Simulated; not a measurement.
# Si5C3: what the fields show

```
Si C
1.0
     3.21209    0.00000    0.00000
     0.00000    3.21209    0.00000
     0.00000    0.00000    9.57885
Si C
5 3
Direct
  0.50000 0.00000 0.38902
  0.00000 0.50000 0.16923
  0.50000 0.00000 0.83077
  0.00000 0.50000 0.61098
  0.00000 0.00000 0.00000
  0.50000 0.50000 0.27780
  0.50000 0.50000 0.72220
  0.00000 0.00000 0.50000
```

Space group P-4m2; a generated structure, not necessarily the stable one; computed pressure about −2 GPa in this cell.

These are results of DFT r2SCAN, scalar-relativistic, plane waves, PAW, not measurements.

The density is the valence pseudo-density of a PAW calculation; it isn't the true density close to the nuclei.

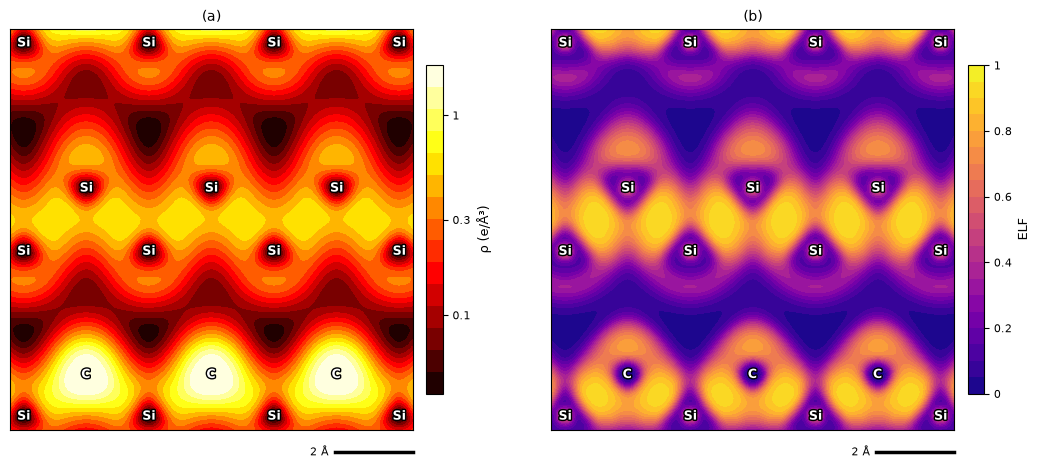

Figure 1. (a) valence electron density; (b) electron localisation function on the (010) plane of the conventional cell.

> Describe what can be read from this map.

- The section cuts through Si and C sites.
- Si–C (1.93 Å): ρ is about 0.85 e/Å³ halfway; the ELF peaks at about 0.95 between the atoms.
- Si–Si (2.28 Å): the density is about 0.63 e/Å³ at the midpoint; the ELF peaks at about 0.95 between the atoms.
- Between the atoms the lowest density in this plane is 0.04 e/Å³.

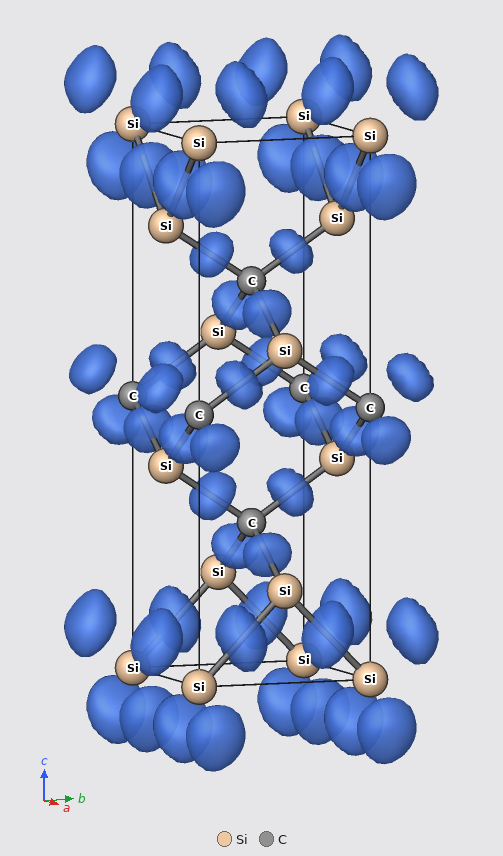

Figure 2. Isosurface of the electron localisation function at 0.85 (blue), seen slightly off an axis. Only the valence region is drawn (cores and ρ < 0.01 e/Å³ removed). Sticks mark near contacts.

> Describe the localisation domains.

At this value the surface marks out twelve regions between bonded C–Si atoms and four regions between bonded Si–Si atoms, counted in one cell of 8 atoms. Regions shared between cells count once. Profiles from the grid: Si–C (1.91 Å): the ELF peaks at about 0.95 between the atoms.

> Does the calculation make it a metal, or give it a gap?

It is gapless in this calculation (a metal or semimetal).

> What Bader charges does the calculation give?

Electrons move from Si towards C. Bader charges: Si −0.36 to +2.78 and C −2.78 e.

Time and hardware: the r2SCAN single point behind this (8 atoms in its input) took 4 min on one thread of Arm Neoverse V1, with a peak memory of 0.68 GiB. Launch command: `dft run input.yaml --threads 1 --pin off --max-ram 2560MiB --backend cpu --events-out ev --progress --plain --runs-dir out`. The host was shared with other jobs. The program was a development build.
